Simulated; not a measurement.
**Two runs on CH5FO2Ti**

System: CH5FO2Ti, SMILES [CH3][Ti]([OH])([OH])[F].
Method of run A: RKS PBE0-D4/def2-TZVPP.

The geometry comes from this level: PBE0-D4/def2-TZVP. Text and figures count atoms from 1; the logs count them from 0 in places.

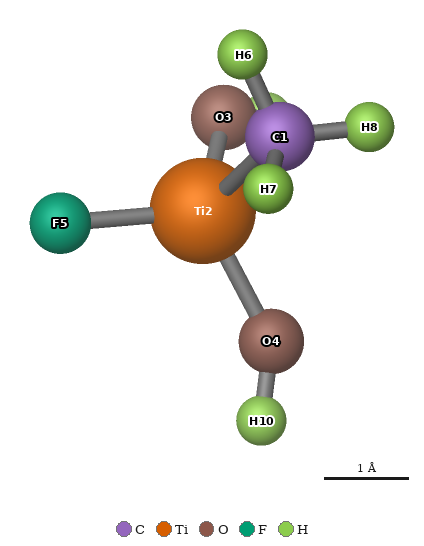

The structure as given in the input (ball-and-stick view, seen at an oblique angle; atoms are numbered from 1 in the order of the input). Sticks mark near contacts.

**The input, run A**
```yaml
crystal:
  periodic: [false, false, false]
  atoms:
    - {symbol: C, position_ang: [-1.346000, -0.108256, -0.562884]}
    - {symbol: Ti, position_ang: [0.436704, 0.347194, 0.361551]}
    - {symbol: O, position_ang: [0.538612, -0.751331, 1.766487]}
    - {symbol: O, position_ang: [1.695259, 0.038833, -0.856402]}
    - {symbol: F, position_ang: [0.309387, 2.042057, 0.841564]}
    - {symbol: H, position_ang: [-2.163219, 0.037204, 0.149573]}
    - {symbol: H, position_ang: [-1.488793, 0.551477, -1.423625]}
    - {symbol: H, position_ang: [-1.339137, -1.147941, -0.900367]}
    - {symbol: H, position_ang: [1.065492, -1.510684, 2.014860]}
    - {symbol: H, position_ang: [2.374897, 0.450146, -1.387855]}
basis:
  gaussian: {orbitals: def2-TZVPP}
hamiltonian: {xc: pbe0, dispersion: d4}
output: {orbitals: {seedname: orbitals}}
```

Hardware: 4 CPU threads, shared host.

**Output (run A)**
```
Functional definition: PBE0
  parameter a = 0.25
  parameter kappa = 0.804
  parameter beta = 0.06672455060314922
  exchange = (1 - a)*pbe_x(kappa = kappa, mu = beta*pi^2/3) + a*exact_x
  correlation = pbe_c(beta = beta)
1445 factors; their error is unknown
mean field evaluation 1: about -31021.5882 eV, gradient 1.0e2 eV
mean field evaluation 2: about -30781.0139 eV, gradient 4.4e2 eV
mean field evaluation 4: about -31038.5193 eV, gradient 2.3e1 eV
mean field evaluation 8: about -31039.4853 eV, gradient 3.0e-1 eV
mean field evaluation 16: about -31039.6221 eV, gradient 2.1e-3 eV
mean field -31039.62205423 eV, -1140.6850710815 hartree, gradient 5.0e-5 eV, S^2 0.000000; 0 other end points of the search recorded, 0 dependent functions left out
reference -31039.62209442 eV, -1140.6850725583 hartree; 29, 29 occupied and 229, 229 virtual orbitals, 1445 factors
Total energy: -31039.78002410 eV, -1140.6908763672 hartree
```

The input of run B differs as follows (lines with − go, lines with + come):
```diff
-  gaussian: {orbitals: def2-TZVPP}
+  gaussian: {orbitals: def2-SVP}
```

Predict how the results change.

The total energy of run B is 298.2 kcal/mol higher, which measures the change of settings and not a stability. The HOMO goes from −7.93 to −7.82 eV. The LUMO goes from −1.46 to −1.36 eV. The basis functions go from 258 to 112.

**Output (run B)**
```
Functional definition: PBE0
  parameter a = 0.25
  parameter kappa = 0.804
  parameter beta = 0.06672455060314922
  exchange = (1 - a)*pbe_x(kappa = kappa, mu = beta*pi^2/3) + a*exact_x
  correlation = pbe_c(beta = beta)
1337 factors; their error is unknown
mean field evaluation 1: about -31009.5765 eV, gradient 9.3e1 eV
mean field evaluation 2: about -30701.2476 eV, gradient 4.2e2 eV
mean field evaluation 4: about -31025.5653 eV, gradient 2.3e1 eV
mean field evaluation 8: about -31026.6110 eV, gradient 1.5e-1 eV
mean field evaluation 16: about -31026.6911 eV, gradient 1.8e-4 eV
mean field -31026.69110685 eV, -1140.2098675301 hartree, gradient 4.0e-5 eV, S^2 0.000000; 0 other end points of the search recorded, 0 dependent functions left out
reference -31026.69118542 eV, -1140.2098704174 hartree; 29, 29 occupied and 83, 83 virtual orbitals, 1337 factors
Total energy: -31026.84911510 eV, -1140.2156742263 hartree
```

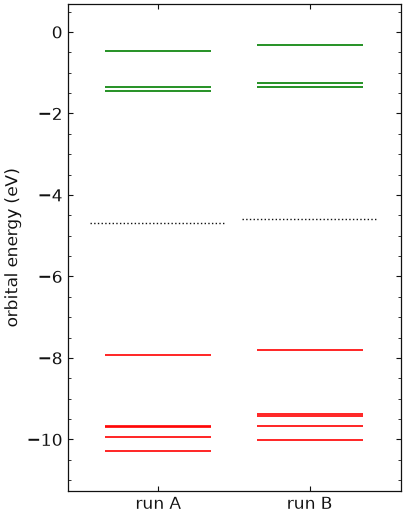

The five highest filled and three lowest empty orbital energies of the two runs; the dotted lines part filled from empty levels. The HOMO–LUMO gap is 6.47 eV in run A and 6.46 eV in run B.

**The two runs side by side**

```csv
quantity,run A,run B
outcome,converged,converged
total energy (hartree),−1140.690876,−1140.215674
HOMO (eV),−7.93,−7.82
LUMO (eV),−1.46,−1.36
basis functions,258,112
wall time (shared host),3.2 s,1.2 s
```
